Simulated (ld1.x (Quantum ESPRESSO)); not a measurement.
# A PAW potential for Ni, from input to tests

Aim: build the potential from the settings below, then test how well it stands in for the atom: other configurations, scattering, ghost states and the plane-wave cutoff that it needs.

Method: ld1.x (Quantum ESPRESSO) 7.5, PBEsol, scalar-relativistic.

**1. The atom and the settings**

The settings as typed:

```json
{
  "element": "nickel (Ni, Z = 28)",
  "type": "PAW",
  "frozen core": "[Ar]",
  "valence charge": "10",
  "reference configuration": "3d8 4s2 4p0",
  "partial waves": "4s (bound): rcut 1.75, rcutus 2.35 bohr; 4s channel at -0.05 Ry: rcut 1.75, rcutus 2.35 bohr; 4p (bound, empty): rcut 2.55, rcutus 3.35 bohr; 4p channel at 1.5 Ry: rcut 2.55, rcutus 3.35 bohr; 3d (bound): rcut 1.25, rcutus 1.40 bohr; 3d channel at 2.05 Ry: rcut 1.25, rcutus 1.40 bohr",
  "local potential": "all-electron potential smoothed inside 2.25 bohr (lloc = -1)",
  "core correction": "a·sin(br)/r model core, default radius (core density twice the valence density)",
  "augmentation charge": "GAUSS, radius 1.15 bohr"
}
```

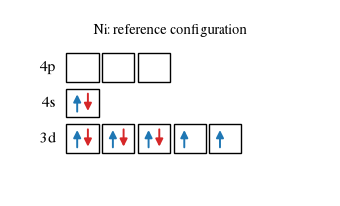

The outer shells as boxes. The arrows follow Hund's rule for the drawing; the calculation itself is spin-unpolarised.

The nodes and maxima of the atom's own shells, from an earlier all-electron run, set the scale for the radii.

All-electron outer shells of the reference configuration (PBEsol, scalar-relativistic, ld1.x):

```
shell  level (eV)  outermost node (bohr)  outermost maximum (bohr)
   3s     -110.78                   0.30                      0.64
   3p      -71.25                   0.27                      0.65
   3d       -8.90                      –                      0.63
   4s       -5.66                   0.92                      2.24
   4p       -1.19                   1.00                      3.14
```

**2. Generating the potential**

The input, Ni.in:

```
 &input
   title='Ni', zed=28., rel=1, dft='PBESOL', iswitch=3,
   config='[Ar] 3d8 4s2 4p0',
   nld=3, rlderiv=3.65, eminld=-3.0, emaxld=5.0, deld=0.02
 /
 &inputp
   pseudotype=3, lpaw=.true., tm=.true., lloc=-1, rcloc=2.25,
   nlcc=.true.,
   which_augfun='GAUSS', rmatch_augfun=1.15,
   file_pseudopw='Ni.UPF', file_wfcaegen='ae.wfc', file_wfcncgen='nc.wfc', file_beta='beta', file_chi='chi', file_wfcusgen='us.wfc'
 /
6
4S  1  0   2.00   0.00  1.75  2.35  0.0
4S  1  0   0.00  -0.05  1.75  2.35  0.0
4P  2  1   0.00   0.00  2.55  3.35  0.0
4P  2  1   0.00   1.50  2.55  3.35  0.0
3D  3  2   8.00   0.00  1.25  1.40  0.0
3D  3  2   0.00   2.05  1.25  1.40  0.0
 &test
   configts(1)='3d8 4s2 4p0'
 /
```

Run with:

```
$ ld1.x < Ni.in > Ni.out
```

What the program wrote to Ni.out (without the banner and most projector matrices):

```text
     Program LD1 v.7.5
     --------------------------- All-electron run ----------------------------

     Ni
     scalar relativistic calculation

     atomic number is 28.00
     dft =PBESOL   lsd =0 sic =0 latt =0  beta=0.20 tr2=1.0E-14
     Exchange-correlation= PBESOL
                           (   1   4  10   8   0   0   0)
     mesh =1195 r(mesh) =  98.77016 a.u. xmin = -7.00 dx = 0.01250
     1 Ry =  13.60569312 eV, c = 137.03599908

     n l     nl                  e(Ry)          e(Ha)          e(eV)
     1 0     1S 1( 2.00)      -603.0081      -301.5041     -8204.3437
     2 0     2S 1( 2.00)       -72.0919       -36.0459      -980.8602
     2 1     2P 1( 6.00)       -62.0452       -31.0226      -844.1684
     3 0     3S 1( 2.00)        -8.1420        -4.0710      -110.7772
     3 1     3P 1( 6.00)        -5.2371        -2.6186       -71.2545
     3 2     3D 1( 8.00)        -0.6542        -0.3271        -8.9004
     4 0     4S 1( 2.00)        -0.4162        -0.2081        -5.6621
     4 1     4P 1( 0.00)        -0.0876        -0.0438        -1.1922

     final scf error:  5.1E-15 reached in  39 iterations

     Etot =   -3038.473244 Ry,   -1519.236622 Ha,  -41340.534517 eV

     Ekin =    3080.334450 Ry,    1540.167225 Ha,   41910.085242 eV
     Encl =   -7295.645835 Ry,   -3647.822917 Ha,  -99262.318363 eV
     Eh   =    1300.641018 Ry,     650.320509 Ha,   17696.122551 eV
     Exc  =    -123.802877 Ry,     -61.901438 Ha,   -1684.423945 eV

     normalization and overlap integrals

     s(1S/1S) =  1.000000  <r> =   0.0541  <r2> =    0.0039  r(max) =   0.0353
     s(2S/2S) =  1.000000  <r> =   0.2451  <r2> =    0.0709  r(max) =   0.2055
     s(2P/2P) =  1.000000  <r> =   0.2154  <r2> =    0.0570  r(max) =   0.1641
     s(3S/3S) =  1.000000  <r> =   0.7406  <r2> =    0.6339  r(max) =   0.6410
     s(3P/3P) =  1.000000  <r> =   0.7790  <r2> =    0.7171  r(max) =   0.6491
     s(3D/3D) =  1.000000  <r> =   1.0113  <r2> =    1.3894  r(max) =   0.6252
     s(4S/4S) =  1.000000  <r> =   2.7945  <r2> =    9.1358  r(max) =   2.2374
     s(4P/4P) =  1.000000  <r> =   4.3319  <r2> =   22.9842  r(max) =   3.1355

     ------------------------ End of All-electron run ------------------------

     --------------------- Generating PAW atomic setup --------------------

      Generating local potential from pseudized AE potential:
      Matching radius rcloc =   2.2500

      Local pseudo, rcloc= 2.266 Estimated cut-off energy=     4.74 Ry

      Computing core charge for nlcc:

       r > 0.39 : true rho core
       r < 0.39 : rho core = a sin(br)/r    a=  34.17  b=   5.69

      Integrated core pseudo-charge :  10.23
      Wfc-us  4S rcutus= 2.323  Estimated cut-off energy=     8.32 Ry
      Wfc-us  4S rcutus= 2.323  Estimated cut-off energy=     8.95 Ry
      Wfc-us  4P rcutus= 3.380  Estimated cut-off energy=     6.61 Ry
      Wfc-us  4P rcutus= 3.380  Estimated cut-off energy=    13.31 Ry
      Wfc-us  3D rcutus= 1.409  Estimated cut-off energy=    58.56 Ry
      Wfc-us  3D rcutus= 1.409  Estimated cut-off energy=   104.50 Ry

     Required augmentation: GAUSS   radius:    1.150000
     Message from routine us2paw:
     GAUSS augmentation functions are ususally harder than BESSEL; use BESSEL instead unless you have discontinuity in local potential

     Estimated PAW energy = -182.573894 Ryd

     The PAW screened D coefficients
     0.62629     0.53872     0.00000     0.00000     0.00000     0.00000
     0.53872     0.46377     0.00000     0.00000     0.00000     0.00000
     0.00000     0.00000     0.10516     0.16519     0.00000     0.00000
     0.00000     0.00000     0.16519     0.21258     0.00000     0.00000
     0.00000     0.00000     0.00000     0.00000    -3.41271    -3.10242
     0.00000     0.00000     0.00000     0.00000    -3.10242    -6.44671

     The PAW descreened D coefficients (US)
    -0.33129    -0.28865     0.00000     0.00000     0.00000     0.00000
    -0.28865    -0.25146     0.00000     0.00000     0.00000     0.00000
     0.00000     0.00000    -0.29783    -0.55305     0.00000     0.00000
     0.00000     0.00000    -0.55305    -1.13814     0.00000     0.00000
     0.00000     0.00000     0.00000     0.00000    -1.58433    -2.74606
     0.00000     0.00000     0.00000     0.00000    -2.74606    -7.05555

     ------------------- End of pseudopotential generation -------------------

     [... the all-electron block is printed once more ...]


     Computing logarithmic derivative in   3.66587
     Computing logarithmic derivative in   3.66587
     Computing the partial wave expansion
     R is outside the sphere for l=    0 j= 0.00
     R is outside the sphere for l=    0 j= 0.00
     R is outside the sphere for l=    1 j= 0.00
     R is outside the sphere for l=    1 j= 0.00
     R is outside the sphere for l=    2 j= 0.00
     R is outside the sphere for l=    2 j= 0.00

     ---------------------- Testing the pseudopotential ----------------------

     Ni
     scalar relativistic calculation

     atomic number is 28.00   valence charge is 10.00
     dft = SLA  PW   PSX  PSC   lsd =0 sic =0 latt =0  beta=0.20 tr2=1.0E-14
     mesh =1195 r(mesh) =  98.77016 xmin = -7.00 dx = 0.01250

     n l     nl             e AE (Ry)        e PS (Ry)    De AE-PS (Ry)
     3 2     3D   1( 8.00)       -0.65417       -0.65417        0.00000
     1 0     4S   1( 2.00)       -0.41616       -0.41616        0.00000
     2 1     4P   1( 0.00)       -0.08762       -0.08763        0.00000

     eps = 1.3E-15  iter =  4

     Etot =   -3038.473244 Ry,   -1519.236622 Ha,  -41340.534517 eV
     Etotps =  -182.573899 Ry,     -91.286950 Ha,   -2484.044446 eV

     Ekin =     148.750952 Ry,      74.375476 Ha,    2023.859809 eV
     Encl =    -282.008336 Ry,    -141.004168 Ha,   -3836.918872 eV
     Ehrt =      74.486357 Ry,      37.243178 Ha,    1013.438509 eV
     Ecxc =    -123.802873 Ry,     -61.901436 Ha,   -1684.423892 eV
     (Ecc =     -22.195697 Ry,     -11.097848 Ha,    -301.987841 eV)

     ---------------------- End of pseudopotential test ----------------------
```

Wall time 1.6 s (1 thread of Neoverse-V2, shared host). (Generation and the later configuration tests together.)

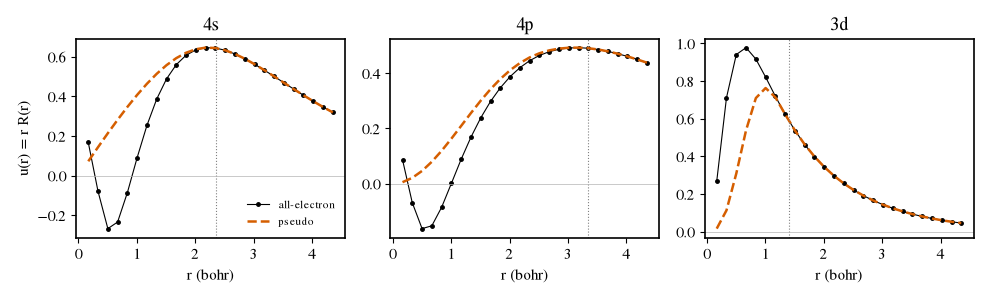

All-electron and pseudo partial waves (4s, 4p, 3d), with the matching radii dotted. The curves join 26 sampled radii, too few to resolve the innermost nodes.

**3. Transferability test**

The input, Ni.test.in:

```
 &input
   title='Ni', zed=28., rel=1, dft='PBESOL', iswitch=2,
   config='[Ar] 3d8 4s2 4p0'
 /
 &test
   file_pseudo='Ni.UPF', nconf=8,
   configts(1)='3d8 4s2 4p0',
   configts(2)='3d8 4s1 4p0',
   configts(3)='3d8 4s0 4p0',
   configts(4)='3d7 4s0 4p0',
   configts(5)='3d9 4s1 4p0',
   configts(6)='3d8 4s1.5 4p0',
   configts(7)='3d8 4s1 4p1',
   configts(8)='3d8.5 4s1.5 4p0'
 /
```

Run with:

```
$ ld1.x < Ni.test.in > Ni.test.out
```

Ni.test.out, the pseudopotential blocks, each with the warnings that came before it:

```text
     ---------------------- Testing the pseudopotential ----------------------

     Ni
     scalar relativistic calculation

     atomic number is 28.00   valence charge is 10.00
     dft =SLA  PW   PSX  PSC   lsd =0 sic =0 latt =0  beta=0.20 tr2=1.0E-14
     mesh =1195 r(mesh) =  98.77016 xmin = -7.00 dx = 0.01250

     n l     nl             e AE (Ry)        e PS (Ry)    De AE-PS (Ry)
     3 2     3D   1( 8.00)       -0.65417       -0.65417        0.00000
     1 0     4S   1( 2.00)       -0.41616       -0.41616        0.00000
     2 1     4P   1( 0.00)       -0.08762       -0.08763        0.00000

     eps = 1.3E-15  iter =  4

     Etot =   -3038.473244 Ry,   -1519.236622 Ha,  -41340.534517 eV
     Etotps =  -182.573899 Ry,     -91.286950 Ha,   -2484.044446 eV

     Ekin =     148.750952 Ry,      74.375476 Ha,    2023.859809 eV
     Encl =    -282.008336 Ry,    -141.004168 Ha,   -3836.918872 eV
     Ehrt =      74.486357 Ry,      37.243178 Ha,    1013.438509 eV
     Ecxc =    -123.802873 Ry,     -61.901436 Ha,   -1684.423892 eV
     (Ecc =     -22.195697 Ry,     -11.097848 Ha,    -301.987841 eV)

     ---------------------- End of pseudopotential test ----------------------

     ---------------------- Testing the pseudopotential ----------------------

     Ni
     [...]
     n l     nl             e AE (Ry)        e PS (Ry)    De AE-PS (Ry)
     3 2     3D   1( 8.00)       -1.31961       -1.31894       -0.00067
     1 0     4S   1( 1.00)       -0.96845       -0.96852        0.00007
     2 1     4P   1( 0.00)       -0.55314       -0.55258       -0.00056

     eps = 9.1E-16  iter = 10

     Etot =   -3037.787020 Ry,   -1518.893510 Ha,  -41331.197968 eV
     Etotps =  -181.887582 Ry,     -90.943791 Ha,   -2474.706623 eV
     dEtot_ae =       0.686224 Ry
     dEtot_ps =       0.686317 Ry,   Delta E=      -0.000094 Ry

     [...]
     ---------------------- End of pseudopotential test ----------------------

     ---------------------- Testing the pseudopotential ----------------------

     Ni
     [...]
     n l     nl             e AE (Ry)        e PS (Ry)    De AE-PS (Ry)
     3 2     3D   1( 8.00)       -2.08291       -2.08145       -0.00146
     1 0     4S   1( 0.00)       -1.57641       -1.57687        0.00047
     2 1     4P   1( 0.00)       -1.08772       -1.08594       -0.00178

     eps = 3.4E-16  iter = 10

     Etot =   -3036.518386 Ry,   -1518.259193 Ha,  -41313.937317 eV
     Etotps =  -180.618584 Ry,     -90.309292 Ha,   -2457.441029 eV
     dEtot_ae =       1.954858 Ry
     dEtot_ps =       1.955315 Ry,   Delta E=      -0.000457 Ry

     [...]
     ---------------------- End of pseudopotential test ----------------------

     Warning: n=3, l=2 expected 0 nodes, found 1
     ---------------------- Testing the pseudopotential ----------------------

     Ni
     [...]
     n l     nl             e AE (Ry)        e PS (Ry)    De AE-PS (Ry)
     3 2     3D   1( 7.00)       -3.45662       -3.49520        0.03859  !
     1 0     4S   1( 0.00)       -2.43992       -2.44643        0.00652  !
     2 1     4P   1( 0.00)       -1.84973       -1.84909       -0.00065

     eps = 2.3E-16  iter = 11

     Etot =   -3033.766837 Ry,   -1516.883419 Ha,  -41276.500594 eV
     Etotps =  -177.851762 Ry,     -88.925881 Ha,   -2419.796498 eV
     dEtot_ae =       4.706407 Ry
     dEtot_ps =       4.722137 Ry,   Delta E=      -0.015731 Ry

     [...]
     ---------------------- End of pseudopotential test ----------------------

     ---------------------- Testing the pseudopotential ----------------------

     Ni
     [...]
     n l     nl             e AE (Ry)        e PS (Ry)    De AE-PS (Ry)
     3 2     3D   1( 9.00)       -0.34286       -0.33822       -0.00464
     1 0     4S   1( 1.00)       -0.33024       -0.33236        0.00212
     2 1     4P   1( 0.00)       -0.05116       -0.05173        0.00057

     eps = 4.1E-15  iter = 18

     Etot =   -3038.591457 Ry,   -1519.295729 Ha,  -41342.142892 eV
     Etotps =  -182.687966 Ry,     -91.343983 Ha,   -2485.596397 eV
     dEtot_ae =      -0.118213 Ry
     dEtot_ps =      -0.114066 Ry,   Delta E=      -0.004147 Ry

     [...]
     ---------------------- End of pseudopotential test ----------------------

     ---------------------- Testing the pseudopotential ----------------------

     Ni
     [...]
     n l     nl             e AE (Ry)        e PS (Ry)    De AE-PS (Ry)
     3 2     3D   1( 8.00)       -0.97270       -0.97240       -0.00030
     1 0     4S   1( 1.50)       -0.68330       -0.68332        0.00002
     2 1     4P   1( 0.00)       -0.30815       -0.30795       -0.00020

     eps = 8.1E-15  iter =  9

     Etot =   -3038.199279 Ry,   -1519.099640 Ha,  -41336.807037 eV
     Etotps =  -182.299901 Ry,     -91.149951 Ha,   -2480.316513 eV
     dEtot_ae =       0.273965 Ry
     dEtot_ps =       0.273998 Ry,   Delta E=      -0.000033 Ry

     [...]
     ---------------------- End of pseudopotential test ----------------------

     ---------------------- Testing the pseudopotential ----------------------

     Ni
     [...]
     n l     nl             e AE (Ry)        e PS (Ry)    De AE-PS (Ry)
     3 2     3D   1( 8.00)       -0.79571       -0.79509       -0.00062
     1 0     4S   1( 1.00)       -0.50666       -0.50696        0.00030
     2 1     4P   1( 1.00)       -0.15516       -0.15517        0.00001

     eps = 1.5E-15  iter = 15

     Etot =   -3038.132919 Ry,   -1519.066460 Ha,  -41335.904168 eV
     Etotps =  -182.233403 Ry,     -91.116701 Ha,   -2479.411757 eV
     dEtot_ae =       0.340324 Ry
     dEtot_ps =       0.340496 Ry,   Delta E=      -0.000172 Ry

     [...]
     ---------------------- End of pseudopotential test ----------------------

     ---------------------- Testing the pseudopotential ----------------------

     Ni
     [...]
     n l     nl             e AE (Ry)        e PS (Ry)    De AE-PS (Ry)
     3 2     3D   1( 8.50)       -0.48586       -0.48206       -0.00380
     1 0     4S   1( 1.50)       -0.37127       -0.37196        0.00069
     2 1     4P   1( 0.00)       -0.06830       -0.06841        0.00011

     eps = 8.6E-15  iter = 11

     Etot =   -3038.560536 Ry,   -1519.280268 Ha,  -41341.722182 eV
     Etotps =  -182.659967 Ry,     -91.329983 Ha,   -2485.215454 eV
     dEtot_ae =      -0.087292 Ry
     dEtot_ps =      -0.086067 Ry,   Delta E=      -0.001224 Ry

     [...]
     ---------------------- End of pseudopotential test ----------------------
```

The tests as a table, with energies relative to 3d8 4s2 4p0. A star marks tests that logged a warning.

| valence configuration | charge | ΔE all-electron (eV) | error AE − PS (meV) |
| --- | --- | --- | --- |
| 3d8 4s1 4p0 | +1 | 9.337 | -1.3 |
| 3d8 4s0 4p0 | +2 | 26.597 | -6.2 |
| 3d7 4s0 4p0 * | +3 | 64.034 | -214 |
| 3d9 4s1 4p0 | 0 | -1.608 | -56 |
| 3d8 4s1.5 4p0 | +0.5 | 3.727 | -0.4 |
| 3d8 4s1 4p1 | 0 | 4.630 | -2.3 |
| 3d8.5 4s1.5 4p0 | 0 | -1.188 | -17 |

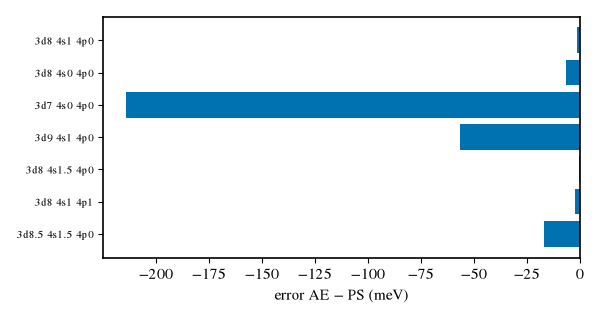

Error of the potential in each test configuration.

**4. Scattering by logarithmic derivatives**

Taken from the files of the generation run. The phase is arctan(r·u′/u) with u = r·R, unwrapped, with energies in Ry. A pole is an energy at which the radial function vanishes at the test radius. The pseudo phase is shifted by a multiple of π to meet the all-electron one at the reference energy. Levels narrower than the energy grid can be missing from the poles. Left out: p, where the overlap operator is not positive , so their phases aren't trusted. The last column is the largest difference on the grid between −1 and +1 Ry.

```tsv
channel	radius (bohr)	reference (Ry)	poles AE	poles PS	window around the reference with phases within 0.05 rad (Ry)	largest difference near zero (rad)
s	3.67	-0.42	-0.06, 3.37	-0.06, 3.31	below 4.5	0.000
d	3.67	-0.65	-0.64, 1.78	-0.64, 1.78	the whole range	0.001
```

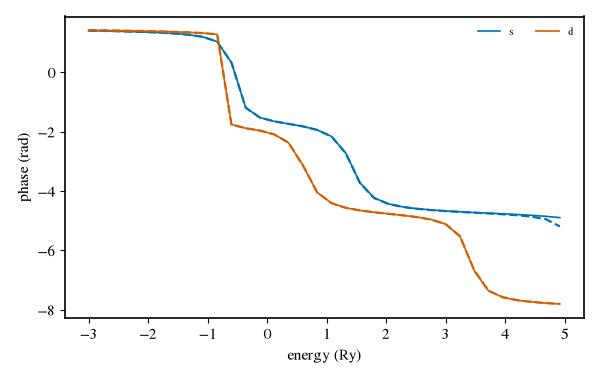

Phases by channel: all-electron solid, pseudo dashed.

**5. Cutoff and ghost test in a Bessel basis**

This step uses the generator's waves and projectors in a separate script. Basis: spherical Bessel functions vanishing at 20 bohr, q² up to the cutoff; potential fixed at the reference.

No cutoffs are read. The overlap operator is not positive in p (lowest eigenvalue -4932.408), so the test is not defined there. The ghost test is not conclusive.

**6. Results**

| quantity | value |
| --- | --- |
| cutoffs | not determined |
| bound ghosts | not determined |
| largest test error (AE − PS) | -214 meV, for 3d7 4s0 4p0 (this test logged a warning) |
| largest phase difference near zero energy, channels read | 0.001 rad |
| lowest eigenvalue of the overlap (Bessel basis) | -4932.408 (p) |

In words: The overlap operator is not positive definite in p, so a plane-wave run would break down once the basis is large enough. By total energies transferability is poor: the largest error is 214 meV on 64.0 eV, for 3d7 4s0 4p0. That test lies far up in energy; among those under 40 eV, nearer to bonding, the largest error is 56 meV. No cutoffs are read. Ghosts could not be judged. Near zero energy the phases of the channels with partial waves that could be evaluated agree within 0.001 rad.
